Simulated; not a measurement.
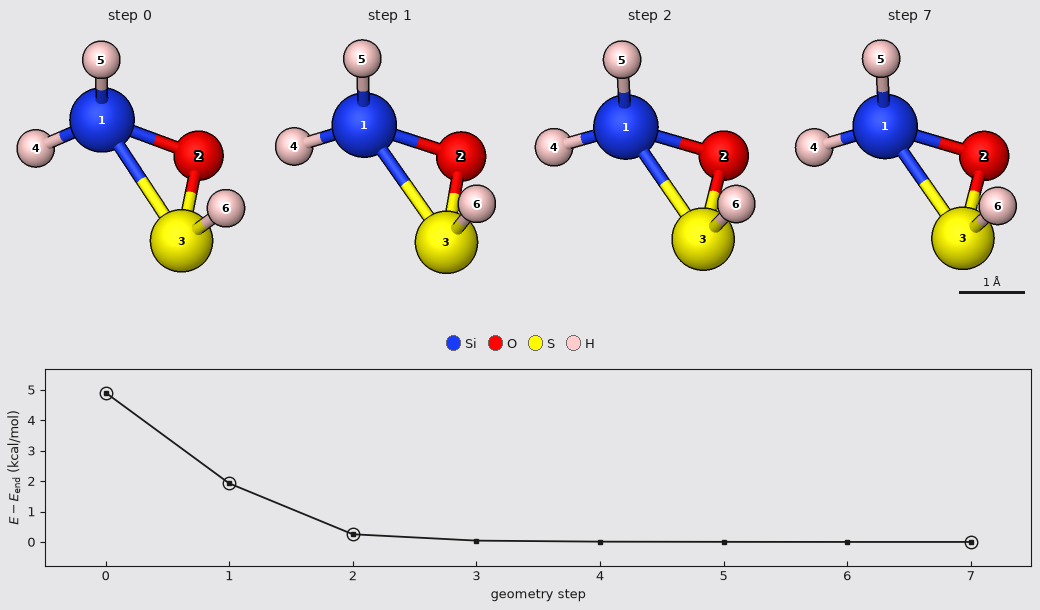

Frames of a relaxation of SiH₃SO (charge +1), marked on the history of the run. Style: ball-and-stick. Shown from a free direction.

All numbers below come from an electronic-structure code, RKS PBE0-D4/def2-TZVP. Settings: force threshold 0.005 eV/Å; at most 200 steps.

**What happens along the run?**

H6 moves most after the best rigid fit: 0.13 Å. Largest moves by element: H 0.13 Å, Si 0.13 Å, O 0.11 Å, S 0.09 Å. Some distances before and after: Si1–S3 2.346 → 2.182 Å, Si1–O2 1.633 → 1.672 Å, O2–S3 1.707 → 1.680 Å, Si1–H4 1.446 → 1.467 Å. Among the angles between lasting bonds that change: H4–Si1–H5 132.6° → 124.2°, Si1–O2–S3 89.2° → 81.2°, S3–Si1–H5 106.8° → 114.4°. The energy falls by 4.91 kcal/mol in 7 geometry steps. Largest force component: 1.4 eV/Å at the start, 0.001 eV/Å at the end. Cost: 17 s on 2 threads of Arm Neoverse V2, on a shared host. From step 0 to 1: H6 moves most (0.16 Å), energy −2.98 kcal/mol. From step 1 to 2: S3 moves most (0.07 Å), energy −1.67 kcal/mol. From step 2 to 7: H6 moves most (0.04 Å), energy −0.25 kcal/mol.

```json
{"step": "0", "E − E(0), kcal/mol": "0.00", "largest force component, eV/Å": "1.3790"}
{"step": "1", "E − E(0), kcal/mol": "-2.98", "largest force component, eV/Å": "1.1262"}
{"step": "2", "E − E(0), kcal/mol": "-4.65", "largest force component, eV/Å": "0.5007"}
{"step": "3", "E − E(0), kcal/mol": "-4.86", "largest force component, eV/Å": "0.2101"}
{"step": "4", "E − E(0), kcal/mol": "-4.90", "largest force component, eV/Å": "0.0991"}
{"step": "5", "E − E(0), kcal/mol": "-4.90", "largest force component, eV/Å": "0.0400"}
{"step": "6", "E − E(0), kcal/mol": "-4.91", "largest force component, eV/Å": "0.0066"}
{"step": "7", "E − E(0), kcal/mol": "-4.91", "largest force component, eV/Å": "0.0010"}
```
